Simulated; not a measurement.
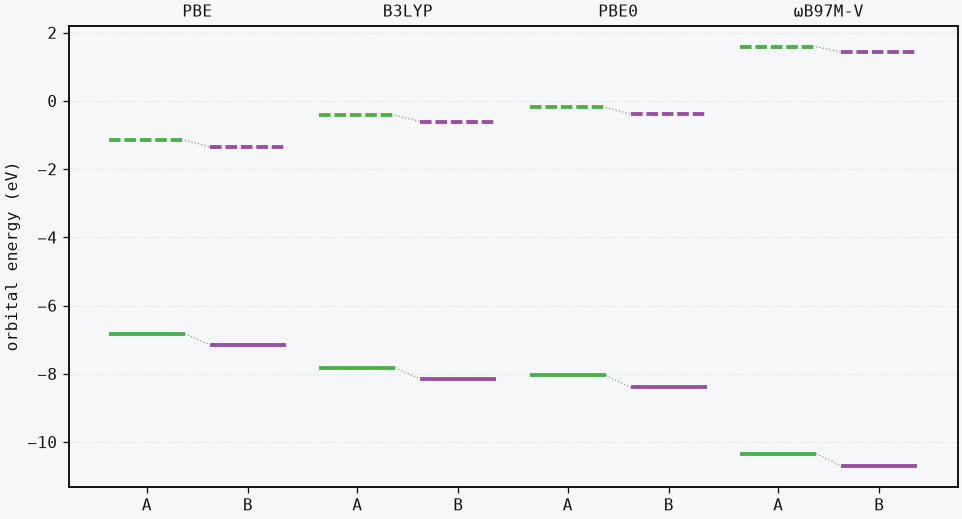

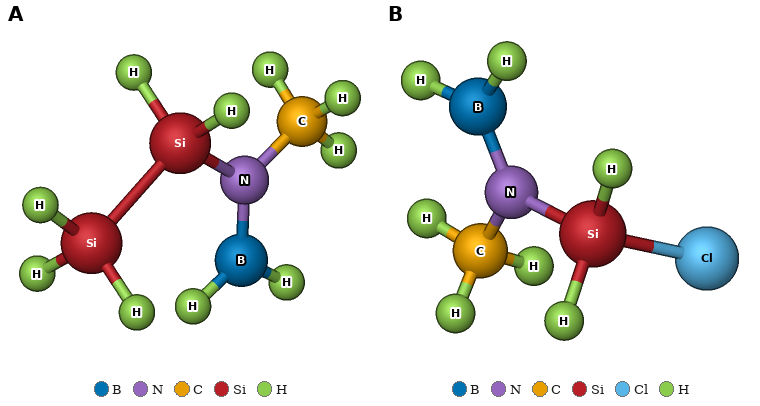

One change: A, CH₁₀BNSi₂ (SMILES BN(C)[SiH2][SiH3]), becomes B, CH₇BClNSi (SMILES BN(C)[SiH2]Cl). SiH₃ on Si is replaced by Cl. HOMO (solid) and LUMO (dashed) computed in def2-TZVPP at PBE0-D4/def2-TZVP geometries, both minima by their frequencies, gas phase. Empty levels above zero depend strongly on the basis.

> What does the change do to HOMO and LUMO?

PBE: the HOMO falls by 0.33 eV, the LUMO falls by 0.20 eV, and the separation goes from 5.67 to 5.80 eV. B3LYP: the HOMO falls by 0.34 eV, the LUMO falls by 0.19 eV, and the separation goes from 7.40 to 7.55 eV. PBE0: the HOMO falls by 0.36 eV, the LUMO falls by 0.19 eV, and the separation goes from 7.85 to 8.01 eV. ωB97M-V: the HOMO falls by 0.36 eV, the LUMO falls by 0.15 eV, and the separation goes from 11.93 to 12.13 eV.

> Do the functionals agree on the effect?

They agree on the direction for both levels; the HOMO shift lies between −0.36 and −0.33 eV and the LUMO shift between −0.20 and −0.15 eV, while the separations themselves differ by up to 6.3 eV between functionals.

Note: one conformer of each flexible molecule.
